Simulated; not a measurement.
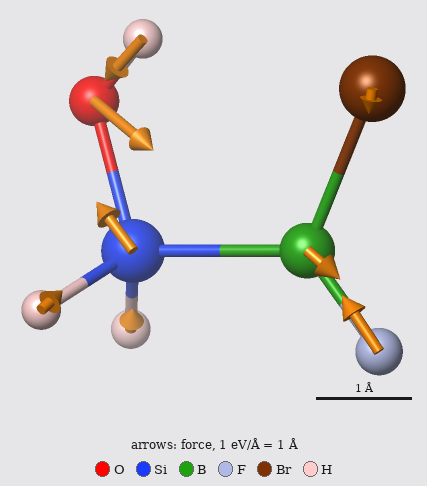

Starting geometry of BSiH3OBrF with the computed forces as orange arrows. The picture is a ball-and-stick view, seen at a tilt.

The start comes from PBE-D4/def2-SVP.

The calculation used an electronic-structure code, RKS PBE0-D4/def2-TZVP. Settings: force threshold 0.005 eV/Å; at most 150 steps.

### What follows when this structure is relaxed?

It isn't relaxed: the largest force vector, on the O atom, is 1.05 eV/Å. The final displacements have little in common with the starting forces (cosine between the two patterns 0.29). After 10 accepted moves (11 points after the start) the energy has fallen by 4.41 kJ/mol. The largest force component goes from 1 to 0.0049 eV/Å. The line search rejected the trial step at point 9 of the run, counted from 0. The atom that moves furthest after the best rigid fit is the Br atom (0.11 Å). By element the largest moves are Br 0.11 Å, H 0.09 Å, F 0.08 Å, O 0.04 Å, Si 0.02 Å, B 0.01 Å. Among the contacts that change: O–Si 1.685 → 1.646 Å, H–Si 1.512 → 1.491 Å, H–O 0.976 → 0.960 Å, B–Br 1.948 → 1.933 Å. Among the angles between lasting bonds that change: Si–O–H 112.5° → 116.4°.

A run of the PBE0-D4/def2-TZVP relaxation behind this (8 atoms in its input) took 48 s of wall time on 4 threads of Arm Neoverse V1. The command was `dft run in.yaml --threads 4 --pin off --events-out ev --progress --plain --max-ram 10444MiB`. The host was shared, and the program was a development build.
